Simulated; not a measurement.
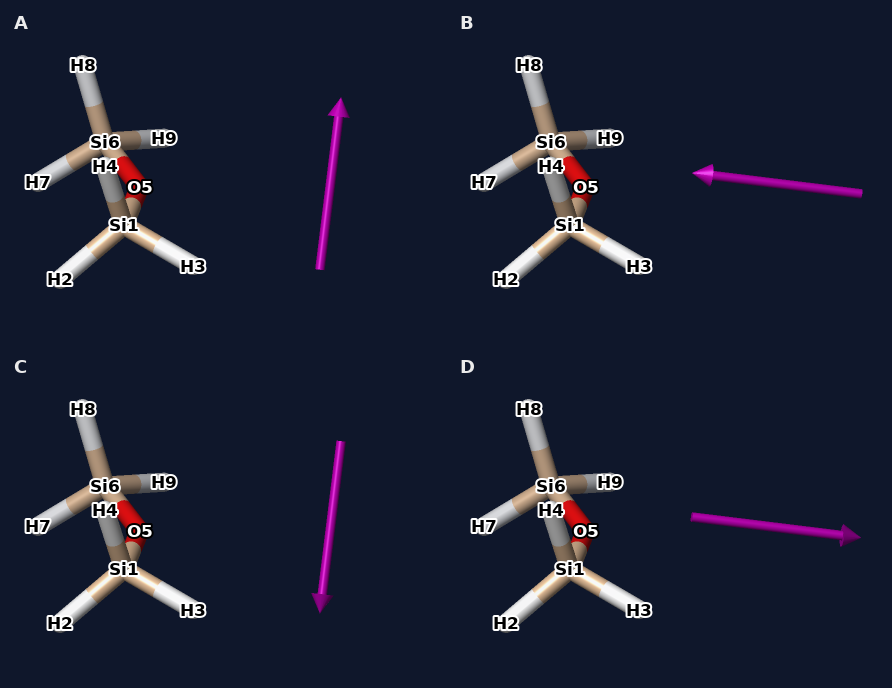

The same molecule four times, each with an arrow. Computed geometry: PBE0-D4/def2-TZVP optimisation. Level of theory: RKS PBE0-D4/def2-TZVP.

### Which arrow points along the dipole moment, from the negative to the positive end?

B. The dipole moment is 0.28 D; it points from the side of H3, H9 to the side of H2, H7 (the outermost atoms at the two ends).

Timing: the PBE0-D4/def2-TZVP vibrational analysis behind this (9 atoms in its input) took 44 s of wall time on 4 threads of Arm Neoverse V2. The host was shared with other jobs. The program was a development build.
